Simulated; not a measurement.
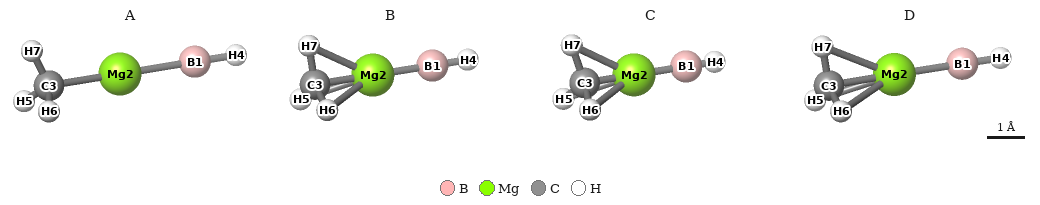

4 geometries from one relaxation of CH$_{4}$BMg (multiplicity 2), in shuffled order. A ball-and-stick model, seen at a tilt.

The calculation used UKS PBE-D4/def2-SVP. Set-up: force threshold 0.03 eV/Å; at most 250 steps.

### Order the frames from highest to lowest energy.

C, B, D, A. They are steps 0, 2, 4, 10, at +13.434 eV, +4.103 eV, +1.104 eV relative to the last. The energy falls by 13.434 eV in 10 geometry steps. Largest force component: 21 eV/Å at the start, 0.0068 eV/Å at the end. H4 moves most after the best rigid fit: 1.23 Å. Largest moves by element: H 1.23 Å, B 0.85 Å, C 0.47 Å, Mg 0.18 Å. Some distances before and after: B1–Mg2 1.545 → 2.218 Å, Mg2–H5 2.064 → 2.719 Å, Mg2–C3 1.461 → 2.103 Å, B1–H4 0.839 → 1.219 Å. Bond angles that change, for instance: Mg2–C3–H5 104.6° → 111.8°, H5–C3–H6 113.7° → 106.9°.

Time and hardware: a run of the calculation behind this (7 atoms in its input) took 2.1 min (wall time) on 2 threads of Intel Xeon Platinum 8488C. The host was shared with other jobs. The program was a development build.
